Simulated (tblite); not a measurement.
# Geometry relaxation of Si₄N₃H₁₂ (part 1 of 3)

Si₄N₃H₁₂, multiplicity 2, SMILES [SiH3]N[Si](N[SiH3])N[SiH3], computed with GFN2-xTB geometry optimisation, gas phase (tblite 0.8.0).

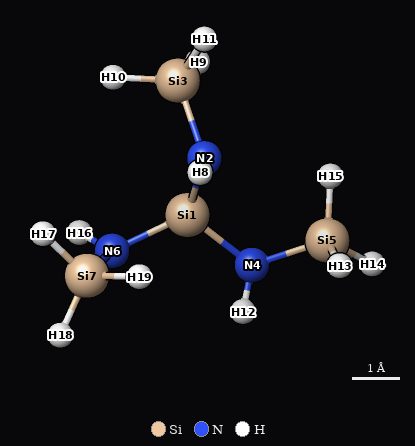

**Figure 1.** The starting structure (ball-and-stick view, seen at a tilt; atoms are numbered from 1 in the order of the input). Bond lengths as drawn: H–N 1.01 to 1.03 Å, H–Si 1.40 to 1.45 Å and N–Si 1.81 to 1.83 Å.

The input:
```
{"job": {"kind": "relax", "xc": "GFN2-xTB", "basis": "xTB"}, "charge": 0, "multiplicity": 2}
Si    -0.132062    -0.671688    -0.452974
N      0.531908     1.014266    -0.176263
Si    -0.562886     2.368447    -0.701626
N      1.033696    -1.855084    -1.226382
Si     2.521277    -1.126597    -1.971608
N     -1.206591    -1.326903     0.852482
Si    -0.627102    -1.064830     2.569748
H      1.041546     1.166923     0.680714
H     -1.014475     2.143970    -2.044409
H     -1.678728     2.468040     0.156986
H      0.159356     3.593699    -0.693929
H      1.165130    -2.742594    -0.715593
H      3.548742    -1.050267    -1.018259
H      2.945445    -2.003438    -3.034467
H      2.228364     0.143996    -2.489636
H     -2.210269    -1.246204     0.686601
H     -1.376331    -0.023799     3.161396
H     -0.789095    -2.247477     3.332492
H      0.772800    -0.682075     2.550486
```

The first line tells a small driver script what to run in tblite; the rest is the geometry in Å.

Run on 1 CPU thread, shared host.

Run as:
```bash
OMP_NUM_THREADS=1 python <driver script> task.json out
```

Output:
```
step      E/eV     max force
  0    -594.27040    2.518
  1    -594.68144    1.379
  2    -594.89333    1.003
  3    -594.98263    0.781
  4    -595.08981    0.666
  5    -595.15030    0.836
  6    -595.23855    0.563
  7    -595.25982    0.333
  8    -595.28398    0.372
  9    -595.30627    0.437
 10    -595.32422    0.288
 11    -595.33439    0.222
 12    -595.34215    0.264
 13    -595.35134    0.311
 14    -595.36221    0.300
 15    -595.37177    0.244
 16    -595.37817    0.179
 17    -595.38251    0.142
 18    -595.38637    0.156
 19    -595.39056    0.157
 20    -595.39484    0.145
 21    -595.39936    0.215
 22    -595.40408    0.209
 23    -595.40792    0.151
 24    -595.41033    0.125
 25    -595.41237    0.113
 26    -595.41520    0.183
 27    -595.41957    0.240
 28    -595.42503    0.237
 29    -595.42981    0.140
 30    -595.43250    0.131
 31    -595.43463    0.112
 32    -595.43706    0.148
 33    -595.44036    0.110
 34    -595.44212    0.097
 35    -595.44330    0.089
 36    -595.44419    0.075
 37    -595.44517    0.059
 38    -595.44607    0.076
 39    -595.44687    0.085
 40    -595.44753    0.069
 41    -595.44804    0.064
 42    -595.44841    0.041
 43    -595.44882    0.047
 44    -595.44937    0.060
 45    -595.45002    0.058
 46    -595.45046    0.042
 47    -595.45071    0.043
 48    -595.45090    0.034
 49    -595.45114    0.041
 50    -595.45139    0.036
 51    -595.45160    0.037
 52    -595.45180    0.040
 53    -595.45210    0.044
 54    -595.45263    0.065
 55    -595.45341    0.088
 56    -595.45426    0.085
 57    -595.45488    0.075
 58    -595.45553    0.060
 59    -595.45630    0.079
 60    -595.45816    0.149
 61    -595.46091    0.185
 62    -595.46434    0.190
 63    -595.46830    0.157
 64    -595.47261    0.131
 65    -595.46704    0.817
 66    -595.47675    0.123
 67    -595.47834    0.079
 68    -595.48186    0.232
 69    -595.48353    0.160
 70    -595.48828    0.102
 71    -595.49027    0.098
 72    -595.49208    0.127
 73    -595.49427    0.148
 74    -595.49578    0.345
 75    -595.49971    0.152
 76    -595.50233    0.110
 77    -595.50526    0.162
 78    -595.50625    0.090
 79    -595.50725    0.085
 80    -595.51004    0.078
 81    -595.51110    0.063
 82    -595.51221    0.163
 83    -595.51326    0.088
 84    -595.51393    0.069
 85    -595.51521    0.062
 86    -595.51566    0.064
 87    -595.51668    0.059
 88    -595.51738    0.045
 89    -595.51782    0.042
 90    -595.51804    0.035
 91    -595.51820    0.030
 92    -595.51834    0.031
 93    -595.51848    0.027
 94    -595.51860    0.026
 95    -595.51871    0.024
 96    -595.51883    0.028
 97    -595.51900    0.035
 98    -595.51923    0.039
 99    -595.51949    0.037
100    -595.51976    0.041
101    -595.52009    0.046
102    -595.52054    0.062
103    -595.52113    0.062
104    -595.52168    0.042
105    -595.52205    0.037
106    -595.52231    0.040
107    -595.52256    0.040
108    -595.52290    0.044
109    -595.52333    0.068
110    -595.52379    0.074
111    -595.52423    0.064
112    -595.52465    0.063
113    -595.52501    0.057
114    -595.52539    0.043
115    -595.52578    0.060
116    -595.52618    0.062
117    -595.52650    0.050
118    -595.52678    0.041
119    -595.52706    0.040
120    -595.52746    0.047
121    -595.52794    0.056
122    -595.52840    0.038
123    -595.52870    0.038
124    -595.52893    0.036
125    -595.52915    0.039
126    -595.52946    0.037
127    -595.52978    0.067
128    -595.53012    0.048
129    -595.53044    0.041
130    -595.53065    0.030
131    -595.53086    0.030
132    -595.53116    0.042
133    -595.53153    0.057
134    -595.53186    0.049
135    -595.53208    0.025
136    -595.53223    0.028
137    -595.53239    0.027
138    -595.53259    0.039
139    -595.53284    0.034
140    -595.53305    0.033
141    -595.53325    0.032
142    -595.53344    0.028
143    -595.53359    0.024
144    -595.53367    0.018
145    -595.53373    0.018
146    -595.53379    0.021
147    -595.53390    0.028
148    -595.53400    0.027
149    -595.53412    0.025
150    -595.53420    0.020
151    -595.53426    0.018
152    -595.53430    0.023
153    -595.53436    0.024
154    -595.53446    0.021
155    -595.53459    0.022
156    -595.53473    0.021
157    -595.53488    0.034
158    -595.53503    0.043
159    -595.53521    0.044
160    -595.53541    0.035
161    -595.53559    0.028
162    -595.53570    0.033
163    -595.53580    0.034
164    -595.53594    0.034
165    -595.53617    0.036
166    -595.53639    0.037
167    -595.53655    0.032
168    -595.53666    0.028
169    -595.53677    0.025
170    -595.53688    0.027
171    -595.53699    0.025
172    -595.53710    0.022
173    -595.53719    0.019
174    -595.53725    0.018
175    -595.53731    0.012
176    -595.53734    0.011
177    -595.53737    0.012
178    -595.53740    0.011
179    -595.53743    0.014
180    -595.53745    0.010
181    -595.53747    0.009
182    -595.53748    0.008
183    -595.53750    0.011
184    -595.53752    0.014
185    -595.53754    0.014
186    -595.53757    0.013
187    -595.53759    0.011
188    -595.53761    0.013
189    -595.53763    0.010
190    -595.53765    0.012
191    -595.53768    0.014
192    -595.53772    0.014
193    -595.53775    0.017
194    -595.53778    0.016
195    -595.53781    0.017
196    -595.53785    0.013
197    -595.53789    0.015
198    -595.53793    0.014
199    -595.53797    0.016
200    -595.53803    0.020
201    -595.53803    0.020
202    -595.53925    0.033
203    -595.53972    0.036
204    -595.54015    0.056
205    -595.54059    0.050
206    -595.54079    0.074
207    -595.54075    0.090
208    -595.54085    0.090
209    -595.54122    0.087
210    -595.54079    0.152
211    -595.54120    0.088
212    -595.54163    0.139
213    -595.54185    0.147
214    -595.54224    0.122
215    -595.54278    0.058
216    -595.54302    0.073
217    -595.54374    0.064
218    -595.54506    0.067
219    -595.54575    0.120
220    -595.54637    0.152
221    -595.54859    0.084
222    -595.54899    0.196
223    -595.54948    0.112
224    -595.54780    0.199
225    -595.55100    0.123
226    -595.54799    0.258
227    -595.54897    0.227
228    -595.54840    0.278
229    -595.55216    0.171
230    -595.54809    0.366
231    -595.55196    0.154
232    -595.54502    0.343
233    -595.55318    0.171
234    -595.54836    0.310
235    -595.55501    0.045
236    -595.55491    0.085
237    -595.55577    0.049
238    -595.55581    0.148
239    -595.55677    0.055
240    -595.55693    0.119
241    -595.55760    0.062
242    -595.55737    0.119
243    -595.55820    0.055
244    -595.55818    0.067
245    -595.55850    0.025
246    -595.55858    0.094
247    -595.55880    0.066
248    -595.55887    0.052
249    -595.55909    0.044
250    -595.55924    0.050
251    -595.55948    0.047
252    -595.55958    0.052
253    -595.55970    0.039
254    -595.55987    0.058
255    -595.56005    0.028
256    -595.56025    0.048
257    -595.56044    0.035
258    -595.56059    0.050
259    -595.56079    0.037
260    -595.56082    0.083
261    -595.56115    0.072
262    -595.56141    0.053
263    -595.56164    0.090
264    -595.56197    0.032
265    -595.56226    0.044
266    -595.56268    0.095
267    -595.56300    0.072
268    -595.56295    0.107
269    -595.56364    0.057
270    -595.56391    0.067
271    -595.56416    0.093
272    -595.56472    0.047
273    -595.56464    0.123
274    -595.56569    0.051
275    -595.56585    0.081
276    -595.56631    0.056
277    -595.56487    0.134
278    -595.56683    0.046
279    -595.56699    0.039
280    -595.56732    0.036
281    -595.56775    0.065
282    -595.56775    0.065
283    -595.56858    0.018
284    -595.56901    0.036
285    -595.56933    0.058
286    -595.56977    0.026
287    -595.56987    0.031
288    -595.56993    0.018
289    -595.56993    0.015
290    -595.56996    0.019
291    -595.56997    0.013
292    -595.56997    0.003
```

Trajectory as extended XYZ (Å, eV, eV/Å), 26 frames, from step=0 to step=292:
```
19
Properties=species:S:1:pos:R:3:forces:R:3 step=0 energy=-594.27040
Si   -0.1321   -0.6717   -0.4530    0.0790  -0.0220  -0.4670
N     0.5319    1.0143   -0.1763   -1.6690  -0.4280  -0.8730
Si   -0.5629    2.3684   -0.7016    1.5540  -1.8700   0.2580
N     1.0337   -1.8551   -1.2264    0.3480   1.4220   0.9040
Si    2.5213   -1.1266   -1.9716   -1.8930  -1.6150   0.3850
N    -1.2066   -1.3269    0.8525    1.5310   0.8170   0.9180
Si   -0.6271   -1.0648    2.5697   -0.3550  -0.2950  -2.3660
H     1.0415    1.1669    0.6807    0.0620   0.0000   0.0570
H    -1.0145    2.1440   -2.0444   -0.0930  -0.2940  -0.5090
H    -1.6787    2.4680    0.1570   -0.9990   0.1000   0.7980
H     0.1594    3.5937   -0.6939    0.6340   0.7320   0.1650
H     1.1651   -2.7426   -0.7156   -0.1010   0.7400  -0.4450
H     3.5487   -1.0503   -1.0183    1.1120   0.0860   1.0490
H     2.9454   -2.0034   -3.0345    0.0500  -0.4120  -0.3180
H     2.2284    0.1440   -2.4896   -0.4220   1.1110  -0.4200
H    -2.2103   -1.2462    0.6866    0.6580  -0.0470   0.1180
H    -1.3763   -0.0238    3.1614   -0.6460   0.9210   0.4580
H    -0.7891   -2.2475    3.3325   -0.1240  -0.9480   0.4020
H     0.7728   -0.6821    2.5505    0.2720   0.0030  -0.1150
19
Properties=species:S:1:pos:R:3:forces:R:3 step=12 energy=-595.34215
Si   -0.2173   -0.6329   -0.5542   -0.2000  -0.0590  -0.1610
N     0.3769    0.9698   -0.2743   -0.0100   0.0180  -0.0310
Si   -0.5760    2.3484   -0.6872    0.0750  -0.0460   0.0330
N     1.1284   -1.6222   -1.0166   -0.0060  -0.0180   0.0550
Si    2.5247   -1.1208   -1.9165   -0.0340  -0.0390   0.0670
N    -1.0461   -1.2207    0.8671   -0.0190  -0.0070   0.1320
Si   -0.6037   -1.0346    2.5351   -0.0010  -0.0180  -0.0570
H     0.9995    1.0230    0.5195    0.0680   0.1610  -0.0230
H    -0.9876    2.0518   -2.0625   -0.0580   0.1200   0.0800
H    -1.7431    2.4971    0.2041    0.0500   0.0730  -0.1070
H     0.2905    3.5304   -0.5982   -0.0530  -0.0520   0.0380
H     1.0497   -2.5927   -0.7610    0.0580  -0.0360  -0.0180
H     3.6485   -1.0559   -0.9666    0.0270   0.0530  -0.1100
H     2.8292   -2.1003   -2.9732   -0.0570   0.0080   0.1200
H     2.1587    0.1662   -2.5004    0.1100  -0.0300   0.0290
H    -2.0342   -1.3531    0.7235    0.0040  -0.1310   0.0160
H    -1.4294    0.0177    3.1604    0.1380  -0.0690  -0.0420
H    -0.8431   -2.3110    3.2290    0.0130   0.0790  -0.0810
H     0.8252   -0.7015    2.5378   -0.1050  -0.0090   0.0600
19
Properties=species:S:1:pos:R:3:forces:R:3 step=24 energy=-595.41033
Si   -0.2700   -0.6440   -0.5694    0.0220   0.0060  -0.0130
N     0.3113    0.9677   -0.3100   -0.0110   0.0190  -0.0550
Si   -0.5870    2.3865   -0.6987    0.0010   0.0230   0.0400
N     1.1326   -1.6052   -0.9414   -0.0210   0.0200  -0.0130
Si    2.5199   -1.1241   -1.8668   -0.0200  -0.0670  -0.0100
N    -1.0680   -1.2324    0.8648   -0.0030  -0.0640  -0.0180
Si   -0.5946   -1.0425    2.5174    0.0140  -0.0010   0.0060
H     1.0458    1.0400    0.3815   -0.0200   0.0420  -0.0670
H    -1.0616    2.1854   -2.0734    0.0660   0.0670   0.0830
H    -1.7564    2.5849    0.1731    0.0080   0.0180   0.0000
H     0.3327    3.5190   -0.5287   -0.0480  -0.0480  -0.0510
H     1.0458   -2.5918   -0.7465    0.0180   0.0880   0.0240
H     3.7044   -1.0052   -1.0061    0.0030  -0.0410   0.0580
H     2.7391   -2.1823   -2.8628    0.0300   0.0490   0.0150
H     2.2431    0.1707   -2.4795   -0.0440  -0.0480  -0.0200
H    -2.0090   -1.5647    0.7331    0.0140  -0.0410  -0.0090
H    -1.3504    0.0414    3.1563   -0.0450  -0.0170   0.0250
H    -0.8535   -2.3343    3.1615   -0.0180   0.0310   0.0480
H     0.8266   -0.7107    2.5613    0.0510  -0.0350  -0.0420
19
Properties=species:S:1:pos:R:3:forces:R:3 step=36 energy=-595.44419
Si   -0.3071   -0.6359   -0.5810   -0.0310   0.0110   0.0560
N     0.2287    0.9956   -0.3435    0.0330  -0.0210   0.0180
Si   -0.6191    2.4591   -0.6861    0.0030  -0.0400  -0.0060
N     1.1181   -1.5753   -0.9228   -0.0210   0.0040  -0.0190
Si    2.5237   -1.1528   -1.8390    0.0270   0.0370   0.0180
N    -1.0519   -1.3015    0.8550   -0.0200  -0.0110   0.0000
Si   -0.5865   -1.0666    2.5053    0.0120   0.0030  -0.0150
H     1.0859    1.0760    0.1883   -0.0500  -0.0100  -0.0560
H    -1.0808    2.3797   -2.0744   -0.0310  -0.0090   0.0280
H    -1.7696    2.6613    0.2081    0.0330  -0.0020  -0.0210
H     0.3520    3.5419   -0.5194    0.0040   0.0280   0.0350
H     1.0574   -2.5428   -0.6468   -0.0090   0.0090   0.0400
H     3.6906   -1.0452   -0.9451   -0.0490   0.0120  -0.0220
H     2.7622   -2.2219   -2.8126    0.0230  -0.0250  -0.0180
H     2.2431    0.1181   -2.5001    0.0170  -0.0210   0.0230
H    -1.9367   -1.7644    0.7231    0.0270   0.0290  -0.0280
H    -1.3289    0.0262    3.1477    0.0010   0.0260  -0.0410
H    -0.8748   -2.3169    3.2149    0.0000  -0.0230  -0.0190
H     0.8445   -0.7763    2.4942    0.0330   0.0040   0.0280
19
Properties=species:S:1:pos:R:3:forces:R:3 step=48 energy=-595.45090
Si   -0.3272   -0.6317   -0.5885    0.0220  -0.0200  -0.0130
N     0.2143    0.9971   -0.3555    0.0200   0.0000   0.0170
Si   -0.6230    2.4706   -0.6782    0.0090   0.0080   0.0090
N     1.0939   -1.5745   -0.9391    0.0090  -0.0010   0.0120
Si    2.5170   -1.1637   -1.8324   -0.0140  -0.0130  -0.0070
N    -1.0442   -1.3202    0.8478   -0.0130   0.0020  -0.0130
Si   -0.5737   -1.0709    2.4942   -0.0010   0.0010   0.0040
H     1.1083    1.0707    0.1105   -0.0190  -0.0030  -0.0280
H    -1.1108    2.4100   -2.0579   -0.0070   0.0050   0.0030
H    -1.7639    2.6722    0.2242   -0.0020  -0.0150   0.0190
H     0.3519    3.5497   -0.4910   -0.0110  -0.0160  -0.0030
H     1.0586   -2.5165   -0.5811    0.0050   0.0040  -0.0140
H     3.6646   -1.0413   -0.9211    0.0090   0.0050   0.0170
H     2.7864   -2.2361   -2.7979   -0.0090   0.0050   0.0200
H     2.2502    0.1053   -2.4992   -0.0060   0.0030  -0.0080
H    -1.9244   -1.7912    0.7169    0.0170   0.0190   0.0010
H    -1.3137    0.0459    3.0963    0.0090   0.0040   0.0020
H    -0.8761   -2.3195    3.2029   -0.0120   0.0130  -0.0060
H     0.8627   -0.7974    2.5149   -0.0040  -0.0020  -0.0140
```

The GFN2-xTB geometry optimisation behind this (19 atoms in its input) took 31 s on one thread of AMD EPYC 7R43. The machine was shared with other jobs.
